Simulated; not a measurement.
# The band structure of BP

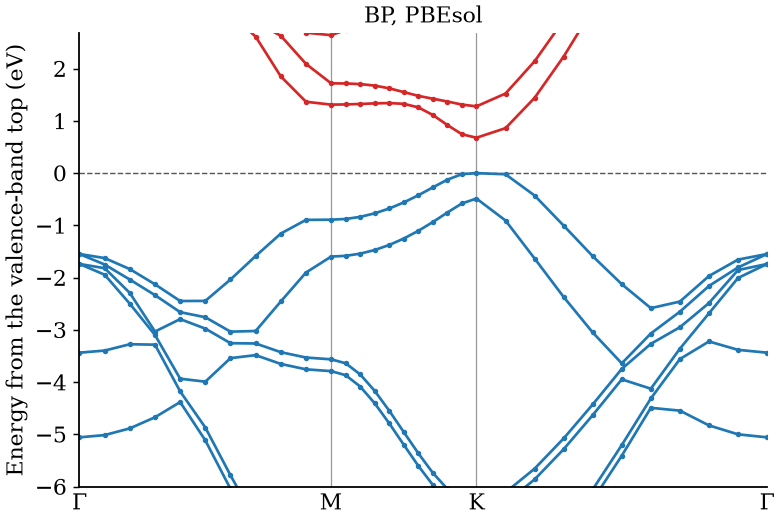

Two layers of BP; a = 3.192 Å in the plane. These bands were calculated with the PBEsol functional (a plane-wave cutoff of 420 eV and 9 × 9 × 1 k-points). Dots are the computed points. Zero is the top of the valence band.

Both band edges lie at K on this path. The smallest gap on the path, 0.68 eV, is a vertical one to within 0.01 eV. Gaps from PBEsol tend to fall short of measured ones, often by a third or more.

| point | highest filled (eV) | lowest empty (eV) | difference (eV) |
| --- | --- | --- | --- |
| Γ | −1.55 | 3.85 | 5.40 |
| M | −0.89 | 1.31 | 2.20 |
| K | 0.00 | 0.68 | 0.68 |

Some of these levels lie outside the frame of the plot.

Cost of the run (SCF and bands, PBEsol, BP, 4 atoms, k-mesh 9×9×1, cutoff 420 eV): 2.1 s of wall time on 4 threads of Intel Xeon 6975P-C (Granite Rapids), shared host.
